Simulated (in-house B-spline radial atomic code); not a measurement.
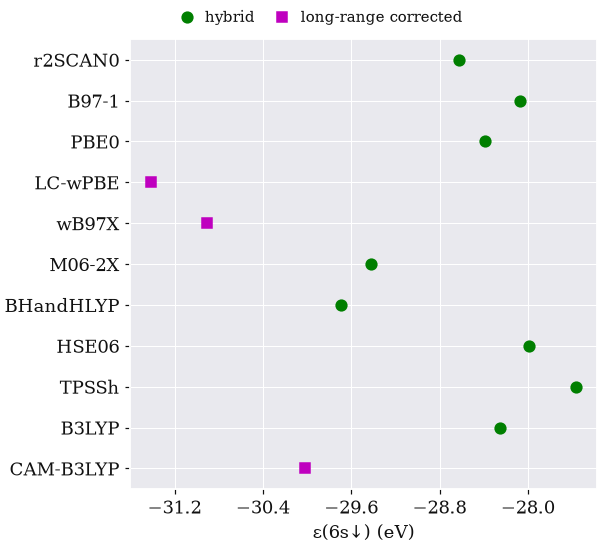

At⁺ (Z = 85, 84 electrons); electrons: [Xe] 4f14 5d10 6s2 6p4 (high spin). All runs are scalar-relativistic, spin-polarised and spherical, computed with an in-house B-spline radial code (spin-free X2C). The plot shows the eigenvalue (eV) of the 6s down orbital by 11 methods.

Question: Rank the methods.

Answer: The deepest is LC-wPBE (−31.4) and the shallowest TPSSh (−27.6), a spread of 3.85 eV. In order (eV): LC-wPBE (−31.4), wB97X (−30.9), CAM-B3LYP (−30.0), BHandHLYP (−29.7), M06-2X (−29.4), r2SCAN0 (−28.6), PBE0 (−28.4), B3LYP (−28.3), B97-1 (−28.1), HSE06 (−28.0), TPSSh (−27.6).

Cost: 11 timed runs behind this took 0.73 to 5.4 s of wall time each (median 0.91 s), on one thread (processor not recorded).
